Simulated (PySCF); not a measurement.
# Ge$_{2}$H$_{10}$SSi$_{2}$ (SMILES [SiH3]S[SiH2][GeH2][GeH3]): what the fields show

The calculation's input:

```
{"job": {"kind": "uv", "xc": "CAM-B3LYP", "basis": "def2-SVPD", "ip": true, "dynamic": false}, "charge": 0, "multiplicity": 1}
Si     2.288891     1.065924    -0.074854
S      1.148322     0.570665     1.680912
Si     0.444195    -1.383646     1.077695
Ge    -0.992534    -1.157458    -0.814773
Ge    -2.225259     0.905788    -0.503569
H      3.262333    -0.021777    -0.390500
H      1.397776     1.268248    -1.256084
H      3.009152     2.331549     0.237278
H      1.604395    -2.293258     0.825176
H     -0.332539    -1.889140     2.247644
H     -0.177644    -1.109865    -2.122438
H     -1.957894    -2.358165    -0.887409
H     -2.842414     0.927548     0.905624
H     -3.356301     1.014070    -1.544795
H     -1.287246     2.113780    -0.662145
```

Command:

```sh
OMP_NUM_THREADS=1 python probes_run.py task.json out
```

Geometry: PBE0-D3(BJ)/def2-SVP.

Method: CAM-B3LYP/def2-SVPD, SCF density, gas phase in PySCF.

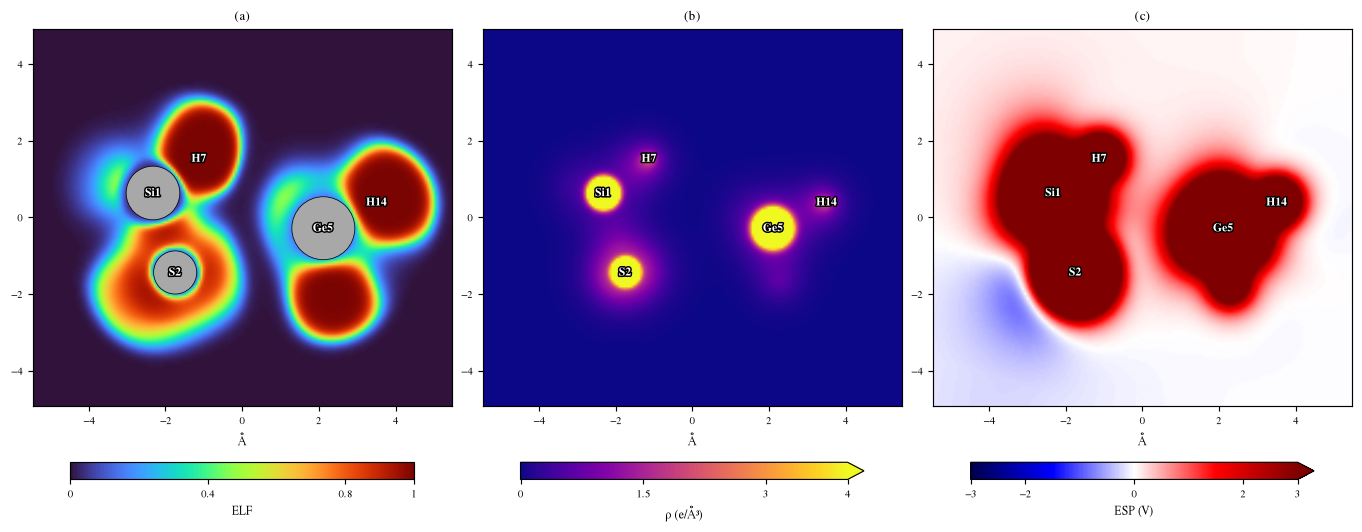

Figure 1. (a) electron localisation function; (b) total electron density; (c) molecular electrostatic potential on the plane of atoms S2, Si1 and H7. Grey discs cover the atomic cores in the ELF map.

Question: Interpret the plot.

Answer: Atoms in the plane: Si, S, Ge and H. Si–S (2.15 Å): the density is about 0.8 e/Å³ at the midpoint; the ELF peaks at about 0.90 between the atoms (a shared electron pair). Si–H (1.49 Å): the density is about 0.77 e/Å³ at the midpoint; the ELF climbs to about 1 towards the hydrogen, as it does in any bond to H. Ge–H (1.54 Å): ρ at the midpoint is about 1 e/Å³; the ELF climbs to about 1 towards the hydrogen. The ELF also peaks beside S2, away from the bonds: lone-pair regions. In this plane, outside the dense part of the molecule, the potential is most negative (−0.8 V) near S2.

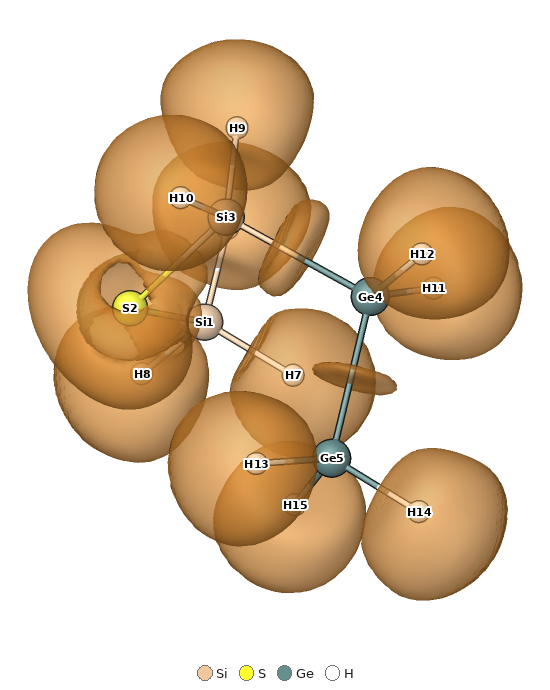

Figure 2. Isosurface of the electron localisation function at 0.8 (orange), seen at an oblique angle. Core shells and regions of very low density are left out.

Question: What do the ELF domains correspond to?

Answer: The ELF exceeds this value in one region between bonded Ge–Ge atoms (shared pairs), one region between bonded Ge–Si atoms (shared pairs), ten regions around hydrogen nuclei and one region on S in which the atom's valence shell and bonds are merged. Along the contacts the grid gives the following. Si–Ge (2.39 Å): the ELF peaks at about 0.95 between the atoms, as expected for a shared electron pair.

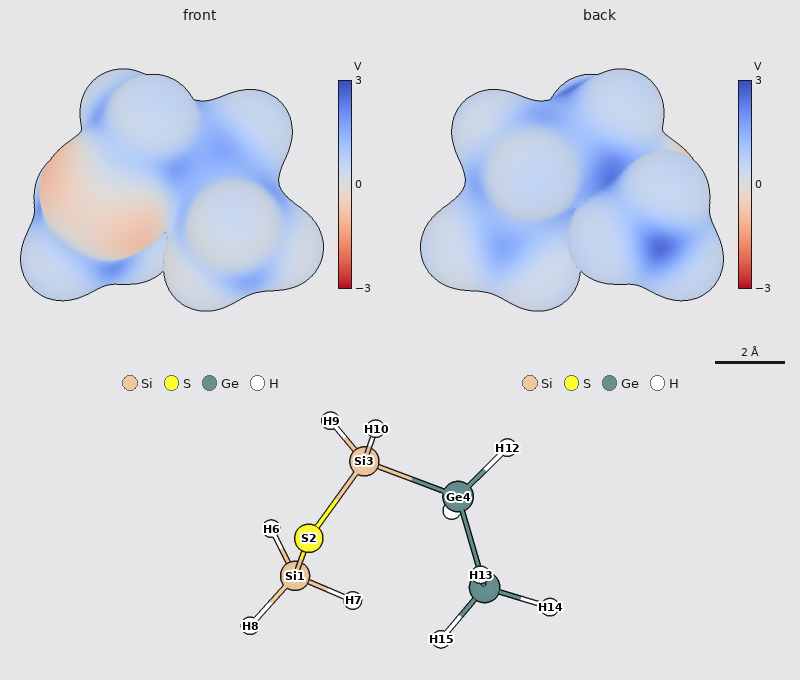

Figure 3. The molecular electrostatic potential painted on the density surface at 0.004 e/bohr³, seen from the front and from behind; the colour scale runs from red (negative) to blue (positive). The bare structure is drawn below in the same view.

Question: Which sites attract a positive test charge, and which a negative one?

Answer: A positive charge is drawn to the negative regions and a negative charge to the positive ones. The most negative region (about −0.8 V) lies over S2, the most positive (about +2.3 V) over Si1 and Si3.

The TDDFT CAM-B3LYP/def2-SVPD run behind this (15 atoms in its input) needed 6 min (wall time) on one thread of Arm Neoverse N1, with a peak memory of 1.1 GiB. The host was shared, so the time is rough.
